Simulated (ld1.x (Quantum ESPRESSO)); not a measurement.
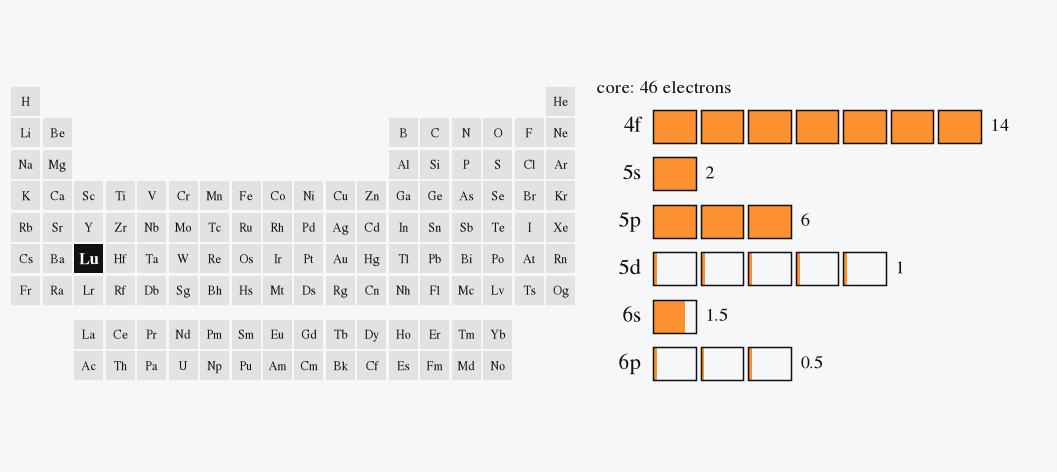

Left, the place of lutetium in the periodic table; right, the valence shells of the reference configuration: a box for each of the 2l + 1 orbitals, shaded by the share of the shell that is filled, with the electron count at the right.

## Run report: Lu, pseudopotential generation (part 1 of 2)

- system: lutetium (Lu, Z = 71), core [Kr] 4d10, reference valence 4f14 5s2 5p6 5d1 6s1.5 6p0.5, valence charge 25.
- method: PAW potential, PBE, scalar-relativistic, made with ld1.x (Quantum ESPRESSO) 7.5

Input:
```
 &input
   title='Lu', zed=71., rel=1, dft='PBE', iswitch=3,
   config='[Xe] 4f14 5d1 6s1.5 6p0.5',
   nld=4, rlderiv=3.80, eminld=-7.0, emaxld=5.0, deld=0.02
 /
 &inputp
   pseudotype=3, lpaw=.true., tm=.true., lloc=-1, rcloc=3.52,
   nlcc=.true., rcore=0.60,
   which_augfun='GAUSS', rmatch_augfun=0.50,
   file_pseudopw='Lu.UPF', file_wfcaegen='ae.wfc', file_wfcncgen='nc.wfc', file_beta='beta', file_chi='chi', file_wfcusgen='us.wfc'
 /
8
5S  1  0   2.00   0.00  1.50  1.60  0.0
6S  2  0   1.50   0.00  1.50  1.60  0.0
5P  2  1   6.00   0.00  2.70  3.00  0.0
6P  3  1   0.50   0.00  2.70  3.00  0.0
5D  3  2   1.00   0.00  2.05  2.65  0.0
5D  3  2   0.00   0.35  2.05  2.65  0.0
4F  4  3  14.00   0.00  0.45  0.65  0.0
4F  4  3   0.00   4.20  0.45  0.65  0.0
 &test
   configts(1)='4f14 5s2 5p6 5d1 6s1.5 6p0.5'
 /
```

Input of the test run:
```
 &input
   title='Lu', zed=71., rel=1, dft='PBE', iswitch=2,
   config='[Xe] 4f14 5d1 6s1.5 6p0.5'
 /
 &test
   file_pseudo='Lu.UPF', nconf=8,
   configts(1)='4f14 5s2 5p6 5d1 6s1.5 6p0.5',
   configts(2)='4f14 5s2 5p6 5d1 6s2 6p0',
   configts(3)='4f14 5s2 5p6 5d1 6s1 6p0',
   configts(4)='4f14 5s2 5p6 5d1 6s0 6p0',
   configts(5)='4f14 5s2 5p5 5d1 6s2 6p0',
   configts(6)='4f14 5s1 5p6 5d1 6s2 6p0',
   configts(7)='4f14 5s2 5p6 5d0 6s0 6p0',
   configts(8)='4f14 5s2 5p6 5d2 6s1 6p0'
 /
```

Hardware: 1 CPU thread, shared host.

Launched with:
```bash
ld1.x < Lu.in > Lu.out
```

Log:
```
     Program LD1 v.7.5
     --------------------------- All-electron run ----------------------------

     Lu
     scalar relativistic calculation

     atomic number is 71.00
     dft =PBE   lsd =0 sic =0 latt =0  beta=0.20 tr2=1.0E-14
     Exchange-correlation= PBE
                           (   1   4   3   4   0   0   0)
     mesh =1271 r(mesh) = 100.71756 a.u. xmin = -7.00 dx = 0.01250
     1 Ry =  13.60569312 eV, c = 137.03599908

     n l     nl                  e(Ry)          e(Ha)          e(eV)
     1 0     1S 1( 2.00)     -4648.5910     -2324.2955    -63247.3023
     2 0     2S 1( 2.00)      -791.3388      -395.6694    -10766.7123
     2 1     2P 1( 6.00)      -696.1091      -348.0545     -9471.0466
     3 0     3S 1( 2.00)      -179.3777       -89.6888     -2440.5577
     3 1     3P 1( 6.00)      -150.8057       -75.4028     -2051.8156
     4 0     4S 1( 2.00)       -35.7530       -17.8765      -486.4449
     4 1     4P 1( 6.00)       -26.3799       -13.1899      -358.9166
     3 2     3D 1(10.00)      -116.5297       -58.2649     -1585.4677
     5 0     5S 1( 2.00)        -4.5426        -2.2713       -61.8051
     5 1     5P 1( 6.00)        -2.3816        -1.1908       -32.4035
     4 2     4D 1(10.00)       -14.1598        -7.0799      -192.6535
     4 3     4F 1(14.00)        -0.7616        -0.3808       -10.3626
     5 2     5D 1( 1.00)        -0.1698        -0.0849        -2.3104
     6 0     6S 1( 1.50)        -0.3748        -0.1874        -5.0998
     6 1     6P 1( 0.50)        -0.1233        -0.0617        -1.6779

     final scf error:  5.9E-15 reached in  33 iterations

     Etot =  -29126.573943 Ry,  -14563.286971 Ha, -396287.226790 eV

     Ekin =   31830.832549 Ry,   15915.416274 Ha,  433080.539505 eV
     Encl =  -71777.033466 Ry,  -35888.516733 Ha, -976576.290612 eV
     Eh   =   11419.869363 Ry,    5709.934682 Ha,  155375.238062 eV
     Exc  =    -600.242389 Ry,    -300.121195 Ha,   -8166.713745 eV

     normalization and overlap integrals

     s(1S/1S) =  1.000000  <r> =   0.0193  <r2> =    0.0005  r(max) =   0.0121
     s(2S/2S) =  1.000000  <r> =   0.0818  <r2> =    0.0079  r(max) =   0.0689
     s(2P/2P) =  1.000000  <r> =   0.0729  <r2> =    0.0065  r(max) =   0.0564
     s(3S/3S) =  1.000000  <r> =   0.2126  <r2> =    0.0517  r(max) =   0.1969
     s(3P/3P) =  1.000000  <r> =   0.2123  <r2> =    0.0523  r(max) =   0.1920
     s(4S/4S) =  1.000000  <r> =   0.4779  <r2> =    0.2579  r(max) =   0.4437
     s(4P/4P) =  1.000000  <r> =   0.5078  <r2> =    0.2935  r(max) =   0.4664
     s(3D/3D) =  1.000000  <r> =   0.1925  <r2> =    0.0434  r(max) =   0.1572
     s(5S/5S) =  1.000000  <r> =   1.1711  <r2> =    1.5451  r(max) =   1.0380
     s(5P/5P) =  1.000000  <r> =   1.3936  <r2> =    2.2142  r(max) =   1.1910
     s(4D/4D) =  1.000000  <r> =   0.5475  <r2> =    0.3481  r(max) =   0.4782
     s(4F/4F) =  1.000000  <r> =   0.7243  <r2> =    0.6998  r(max) =   0.4664
     s(5D/5D) =  1.000000  <r> =   2.8201  <r2> =   10.1257  r(max) =   1.8218
     s(6S/6S) =  1.000000  <r> =   3.6030  <r2> =   14.8028  r(max) =   3.0414
     s(6P/6P) =  1.000000  <r> =   5.2542  <r2> =   32.0538  r(max) =   4.2094

     ------------------------ End of All-electron run ------------------------

     --------------------- Generating PAW atomic setup --------------------

      Generating local potential from pseudized AE potential:
      Matching radius rcloc =   3.5200

      Local pseudo, rcloc= 3.534 Estimated cut-off energy=     1.91 Ry

      Computing core charge for nlcc:

       r > 0.61 : true rho core
       r < 0.61 : rho core = a sin(br)/r    a=  90.28  b=   4.16

      Integrated core pseudo-charge :  19.21
      Wfc-us  5S rcutus= 1.588  Estimated cut-off energy=    20.82 Ry
      Wfc-us  6S rcutus= 1.588  Estimated cut-off energy=    38.37 Ry
      Wfc-us  5P rcutus= 2.966  Estimated cut-off energy=    10.16 Ry
      Wfc-us  6P rcutus= 2.966  Estimated cut-off energy=     7.81 Ry
      Wfc-us  5D rcutus= 2.618  Estimated cut-off energy=    16.57 Ry
      Wfc-us  5D rcutus= 2.618  Estimated cut-off energy=    19.19 Ry
      Wfc-us  4F rcutus= 0.646  Estimated cut-off energy=   371.99 Ry
      Wfc-us  4F rcutus= 0.646  Estimated cut-off energy=   393.50 Ry

     Required augmentation: GAUSS   radius:    0.500000
     Message from routine us2paw:
     GAUSS augmentation functions are ususally harder than BESSEL; use BESSEL instead unless you have discontinuity in local potential

     Estimated PAW energy =-1079.714039 Ryd

     The PAW screened D coefficients
    -4.54759    -0.95662     0.00000     0.00000     0.00000     0.00000
     0.00000     0.00000
    -0.95662    -0.39178     0.00000     0.00000     0.00000     0.00000
     0.00000     0.00000
     0.00000     0.00000    -2.47484    -0.18070     0.00000     0.00000
     0.00000     0.00000
     0.00000     0.00000    -0.18070     0.04051     0.00000     0.00000
     0.00000     0.00000
     0.00000     0.00000     0.00000     0.00000    -0.66844    -0.48368
     0.00000     0.00000
     0.00000     0.00000     0.00000     0.00000    -0.48368    -0.34983
     0.00000     0.00000
     0.00000     0.00000     0.00000     0.00000     0.00000     0.00000
   -33.73170   -18.58433
     0.00000     0.00000     0.00000     0.00000     0.00000     0.00000
   -18.58433   -16.10811

     The PAW descreened D coefficients (US)
   -21.15328    -5.79576     0.00000     0.00000     0.00000     0.00000
     0.00000     0.00000
    -5.79576    -1.83278     0.00000     0.00000     0.00000     0.00000
     0.00000     0.00000
     0.00000     0.00000    26.22259     6.20219     0.00000     0.00000
     0.00000     0.00000
     0.00000     0.00000     6.20219     0.48339     0.00000     0.00000
     0.00000     0.00000
     0.00000     0.00000     0.00000     0.00000     3.13494     2.71594
     0.00000     0.00000
     0.00000     0.00000     0.00000     0.00000     2.71594     2.31954
     0.00000     0.00000
     0.00000     0.00000     0.00000     0.00000     0.00000     0.00000
   -26.53131   -14.10694
     0.00000     0.00000     0.00000     0.00000     0.00000     0.00000
   -14.10694   -12.29947

     ------------------- End of pseudopotential generation -------------------

     --------------------------- All-electron run ----------------------------

     Lu
     scalar relativistic calculation

     atomic number is 71.00
     dft = SLA  PW   PBX  PBC   lsd =0 sic =0 latt =0  beta=0.20 tr2=1.0E-14
     Exchange-correlation=  SLA  PW   PBX  PBC
                           (   1   4   3   4   0   0   0)
     mesh =1271 r(mesh) = 100.71756 a.u. xmin = -7.00 dx = 0.01250
     1 Ry =  13.60569312 eV, c = 137.03599908

     n l     nl                  e(Ry)          e(Ha)          e(eV)
     1 0     1S 1( 2.00)     -4648.5910     -2324.2955    -63247.3023
     2 0     2S 1( 2.00)      -791.3388      -395.6694    -10766.7123
     2 1     2P 1( 6.00)      -696.1091      -348.0545     -9471.0466
     3 0     3S 1( 2.00)      -179.3777       -89.6888     -2440.5577
     3 1     3P 1( 6.00)      -150.8057       -75.4028     -2051.8156
     4 0     4S 1( 2.00)       -35.7530       -17.8765      -486.4449
     4 1     4P 1( 6.00)       -26.3799       -13.1899      -358.9166
     3 2     3D 1(10.00)      -116.5297       -58.2649     -1585.4677
     5 0     5S 1( 2.00)        -4.5426        -2.2713       -61.8051
     5 1     5P 1( 6.00)        -2.3816        -1.1908       -32.4035
     4 2     4D 1(10.00)       -14.1598        -7.0799      -192.6535
     4 3     4F 1(14.00)        -0.7616        -0.3808       -10.3626
     5 2     5D 1( 1.00)        -0.1698        -0.0849        -2.3104
     6 0     6S 1( 1.50)        -0.3748        -0.1874        -5.0998
     6 1     6P 1( 0.50)        -0.1233        -0.0617        -1.6779

     final scf error:  5.9E-15 reached in  33 iterations

     Etot =  -29126.573943 Ry,  -14563.286971 Ha, -396287.226790 eV

     Ekin =   31830.832549 Ry,   15915.416274 Ha,  433080.539505 eV
     Encl =  -71777.033466 Ry,  -35888.516733 Ha, -976576.290612 eV
     Eh   =   11419.869363 Ry,    5709.934682 Ha,  155375.238062 eV
     Exc  =    -600.242389 Ry,    -300.121195 Ha,   -8166.713745 eV

     normalization and overlap integrals

     s(1S/1S) =  1.000000  <r> =   0.0193  <r2> =    0.0005  r(max) =   0.0121
     s(2S/2S) =  1.000000  <r> =   0.0818  <r2> =    0.0079  r(max) =   0.0689
     s(2P/2P) =  1.000000  <r> =   0.0729  <r2> =    0.0065  r(max) =   0.0564
     s(3S/3S) =  1.000000  <r> =   0.2126  <r2> =    0.0517  r(max) =   0.1969
     s(3P/3P) =  1.000000  <r> =   0.2123  <r2> =    0.0523  r(max) =   0.1920
     s(4S/4S) =  1.000000  <r> =   0.4779  <r2> =    0.2579  r(max) =   0.4437
     s(4P/4P) =  1.000000  <r> =   0.5078  <r2> =    0.2935  r(max) =   0.4664
     s(3D/3D) =  1.000000  <r> =   0.1925  <r2> =    0.0434  r(max) =   0.1572
     s(5S/5S) =  1.000000  <r> =   1.1711  <r2> =    1.5451  r(max) =   1.0380
     s(5P/5P) =  1.000000  <r> =   1.3936  <r2> =    2.2142  r(max) =   1.1910
     s(4D/4D) =  1.000000  <r> =   0.5475  <r2> =    0.3481  r(max) =   0.4782
     s(4F/4F) =  1.000000  <r> =   0.7243  <r2> =    0.6998  r(max) =   0.4664
     s(5D/5D) =  1.000000  <r> =   2.8201  <r2> =   10.1257  r(max) =   1.8218
     s(6S/6S) =  1.000000  <r> =   3.6030  <r2> =   14.8028  r(max) =   3.0414
     s(6P/6P) =  1.000000  <r> =   5.2542  <r2> =   32.0538  r(max) =   4.2094

     ------------------------ End of All-electron run ------------------------

     Computing logarithmic derivative in   3.78517
     Computing logarithmic derivative in   3.78517
     Computing the partial wave expansion
     R is outside the sphere for l=    0 j= 0.00
     R is outside the sphere for l=    0 j= 0.00
     R is outside the sphere for l=    1 j= 0.00
     R is outside the sphere for l=    1 j= 0.00
     R is outside the sphere for l=    2 j= 0.00
     R is outside the sphere for l=    2 j= 0.00
     R is outside the sphere for l=    3 j= 0.00
     R is outside the sphere for l=    3 j= 0.00

     ---------------------- Testing the pseudopotential ----------------------

     Lu
     scalar relativistic calculation

     atomic number is 71.00   valence charge is 25.00
     dft = SLA  PW   PBX  PBC   lsd =0 sic =0 latt =0  beta=0.20 tr2=1.0E-14
     mesh =1271 r(mesh) = 100.71756 xmin = -7.00 dx = 0.01250

     n l     nl             e AE (Ry)        e PS (Ry)    De AE-PS (Ry)
     4 3     4F   1(14.00)       -0.76163       -0.76162       -0.00002
     1 0     5S   1( 2.00)       -4.54259       -4.54259        0.00001
     2 1     5P   1( 6.00)       -2.38161       -2.38159       -0.00003
     3 2     5D   1( 1.00)       -0.16981       -0.16981       -0.00000
     2 0     6S   1( 1.50)       -0.37483       -0.37483        0.00000
     3 1     6P   1( 0.50)       -0.12333       -0.12333       -0.00000

     eps = 4.0E-15  iter = 10

     Etot =  -29126.573943 Ry,  -14563.286971 Ha, -396287.226790 eV
     Etotps = -1079.714037 Ry,    -539.857019 Ha,  -14690.257854 eV

     Ekin =     983.968382 Ry,     491.984191 Ha,   13387.571843 eV
     Encl =   -1991.190383 Ry,    -995.595192 Ha,  -27091.525305 eV
     Ehrt =     527.750390 Ry,     263.875195 Ha,    7180.409849 eV
     Ecxc =    -600.242426 Ry,    -300.121213 Ha,   -8166.714241 eV
     (Ecc =     -67.078983 Ry,     -33.539491 Ha,    -912.656054 eV)

     ---------------------- End of pseudopotential test ----------------------
```

Output of the test run (extracts):
```
     ---------------------- Testing the pseudopotential ----------------------

     Lu
     scalar relativistic calculation

     atomic number is 71.00   valence charge is 25.00
     dft =SLA  PW   PBX  PBC   lsd =0 sic =0 latt =0  beta=0.20 tr2=1.0E-14
     mesh =1271 r(mesh) = 100.71756 xmin = -7.00 dx = 0.01250

     n l     nl             e AE (Ry)        e PS (Ry)    De AE-PS (Ry)
     4 3     4F   1(14.00)       -0.76163       -0.76162       -0.00002
     1 0     5S   1( 2.00)       -4.54259       -4.54259        0.00001
     2 1     5P   1( 6.00)       -2.38161       -2.38159       -0.00003
     3 2     5D   1( 1.00)       -0.16981       -0.16981       -0.00000
     2 0     6S   1( 1.50)       -0.37483       -0.37483        0.00000
     3 1     6P   1( 0.50)       -0.12333       -0.12333       -0.00000

     eps = 7.4E-16  iter = 12

     Etot =  -29126.573943 Ry,  -14563.286972 Ha, -396287.226797 eV
     Etotps = -1079.714040 Ry,    -539.857020 Ha,  -14690.257893 eV

     Ekin =     983.968378 Ry,     491.984189 Ha,   13387.571791 eV
     Encl =   -1991.190383 Ry,    -995.595192 Ha,  -27091.525304 eV
     Ehrt =     527.750391 Ry,     263.875195 Ha,    7180.409862 eV
     Ecxc =    -600.242426 Ry,    -300.121213 Ha,   -8166.714241 eV
     (Ecc =     -67.078983 Ry,     -33.539491 Ha,    -912.656054 eV)

     ---------------------- End of pseudopotential test ----------------------

     ---------------------- Testing the pseudopotential ----------------------

     Lu
     scalar relativistic calculation

     atomic number is 71.00   valence charge is 25.00
     dft =SLA  PW   PBX  PBC   lsd =0 sic =0 latt =0  beta=0.20 tr2=1.0E-14
     mesh =1271 r(mesh) = 100.71756 xmin = -7.00 dx = 0.01250

     n l     nl             e AE (Ry)        e PS (Ry)    De AE-PS (Ry)
     4 3     4F   1(14.00)       -0.70733       -0.70789        0.00056
     1 0     5S   1( 2.00)       -4.48772       -4.49874        0.01102  !
     2 1     5P   1( 6.00)       -2.32704       -2.31907       -0.00797  !
     3 2     5D   1( 1.00)       -0.12857       -0.12793       -0.00064
     2 0     6S   1( 2.00)       -0.34244       -0.34315        0.00071
     3 1     6P   1( 0.00)       -0.09884       -0.09844       -0.00039

     eps = 5.9E-15  iter = 18

     Etot =  -29126.697660 Ry,  -14563.348830 Ha, -396288.910042 eV
     Etotps = -1079.838072 Ry,    -539.919036 Ha,  -14691.945433 eV
     dEtot_ae =      -0.123716 Ry
     dEtot_ps =      -0.124032 Ry,   Delta E=       0.000316 Ry

     Ekin =     983.896190 Ry,     491.948095 Ha,   13386.589628 eV
     Encl =   -1992.525457 Ry,    -996.262729 Ha,  -27109.689910 eV
     Ehrt =     529.084065 Ry,     264.542032 Ha,    7198.555420 eV
     Ecxc =    -600.292870 Ry,    -300.146435 Ha,   -8167.400571 eV
     (Ecc =     -67.078983 Ry,     -33.539491 Ha,    -912.656054 eV)

     ---------------------- End of pseudopotential test ----------------------

     ---------------------- Testing the pseudopotential ----------------------

     Lu
     scalar relativistic calculation

     atomic number is 71.00   valence charge is 25.00
     dft =SLA  PW   PBX  PBC   lsd =0 sic =0 latt =0  beta=0.20 tr2=1.0E-14
     mesh =1271 r(mesh) = 100.71756 xmin = -7.00 dx = 0.01250

     n l     nl             e AE (Ry)        e PS (Ry)    De AE-PS (Ry)
     4 3     4F   1(14.00)       -1.20018       -1.19936       -0.00082
     1 0     5S   1( 2.00)       -4.98116       -4.97479       -0.00637  !
     2 1     5P   1( 6.00)       -2.82057       -2.82495        0.00438
     3 2     5D   1( 1.00)       -0.57837       -0.57857        0.00020
     2 0     6S   1( 1.00)       -0.75043       -0.74968       -0.00075
     3 1     6P   1( 0.00)       -0.44222       -0.44230        0.00008

     eps = 6.9E-15  iter = 21

     Etot =  -29126.156336 Ry,  -14563.078168 Ha, -396281.544964 eV
     Etotps = -1079.296393 Ry,    -539.648197 Ha,  -14684.575517 eV
     dEtot_ae =       0.417607 Ry
     dEtot_ps =       0.417647 Ry,   Delta E=      -0.000040 Ry

     Ekin =     983.679268 Ry,     491.839634 Ha,   13383.638256 eV
     Encl =   -1980.058872 Ry,    -990.029436 Ha,  -26940.073373 eV
     Ehrt =     517.066757 Ry,     258.533378 Ha,    7035.051614 eV
     Ecxc =    -599.983547 Ry,    -299.991773 Ha,   -8163.192014 eV
     (Ecc =     -67.078983 Ry,     -33.539491 Ha,    -912.656054 eV)

     ---------------------- End of pseudopotential test ----------------------

     ---------------------- Testing the pseudopotential ----------------------

     Lu
     scalar relativistic calculation

     atomic number is 71.00   valence charge is 25.00
     dft =SLA  PW   PBX  PBC   lsd =0 sic =0 latt =0  beta=0.20 tr2=1.0E-14
     mesh =1271 r(mesh) = 100.71756 xmin = -7.00 dx = 0.01250

     n l     nl             e AE (Ry)        e PS (Ry)    De AE-PS (Ry)
     4 3     4F   1(14.00)       -1.78679       -1.78194       -0.00485
     1 0     5S   1( 2.00)       -5.56918       -5.53964       -0.02954  !
     2 1     5P   1( 6.00)       -3.40536       -3.42397        0.01861  !
     3 2     5D   1( 1.00)       -1.10711       -1.10702       -0.00009
     2 0     6S   1( 0.00)       -1.21097       -1.20607       -0.00489
     3 1     6P   1( 0.00)       -0.83773       -0.83680       -0.00093

     eps = 8.7E-15  iter = 24

     Etot =  -29125.180370 Ry,  -14562.590185 Ha, -396268.266270 eV
     Etotps = -1078.322719 Ry,    -539.161359 Ha,  -14671.328002 eV
     dEtot_ae =       1.393573 Ry
     dEtot_ps =       1.391321 Ry,   Delta E=       0.002252 Ry

     Ekin =     983.206178 Ry,     491.603089 Ha,   13377.201532 eV
     Encl =   -1965.217796 Ry,    -982.608898 Ha,  -26738.150254 eV
     Ehrt =     503.339254 Ry,     251.669627 Ha,    6848.279423 eV
     Ecxc =    -599.650354 Ry,    -299.825177 Ha,   -8158.658703 eV
     (Ecc =     -67.078983 Ry,     -33.539491 Ha,    -912.656054 eV)

     ---------------------- End of pseudopotential test ----------------------

     ---------------------- Testing the pseudopotential ----------------------

     Lu
     scalar relativistic calculation

     atomic number is 71.00   valence charge is 25.00
     dft =SLA  PW   PBX  PBC   lsd =0 sic =0 latt =0  beta=0.20 tr2=1.0E-14
     mesh =1271 r(mesh) = 100.71756 xmin = -7.00 dx = 0.01250

     n l     nl             e AE (Ry)        e PS (Ry)    De AE-PS (Ry)
     4 3     4F   1(14.00)       -1.59787       -1.58241       -0.01547  !
     1 0     5S   1( 2.00)       -5.35678       -5.73823        0.38145  !
     2 1     5P   1( 5.00)       -3.15549       -2.87142       -0.28407  !
     3 2     5D   1( 1.00)       -0.77506       -0.72774       -0.04732  !
     2 0     6S   1( 2.00)       -0.85742       -0.90770        0.05028  !
     3 1     6P   1( 0.00)       -0.50432       -0.48328       -0.02104  !

     eps = 1.8E-15  iter = 35

     Etot =  -29123.975205 Ry,  -14561.987603 Ha, -396251.869165 eV
     Etotps = -1077.224550 Ry,    -538.612275 Ha,  -14656.386651 eV
     dEtot_ae =       2.598738 Ry
     dEtot_ps =       2.489490 Ry,   Delta E=       0.109248 Ry

     Ekin =     974.191464 Ry,     487.095732 Ha,   13254.550098 eV
     Encl =   -1961.133116 Ry,    -980.566558 Ha,  -26682.575346 eV
     Ehrt =     509.288858 Ry,     254.644429 Ha,    6929.227916 eV
     Ecxc =    -599.571756 Ry,    -299.785878 Ha,   -8157.589319 eV
     (Ecc =     -67.078983 Ry,     -33.539491 Ha,    -912.656054 eV)

     ---------------------- End of pseudopotential test ----------------------
```

(Continued in part 2.) Outcome of the run: generated.

Time and hardware: the calculation behind this needed 3 s on one thread (processor not recorded).
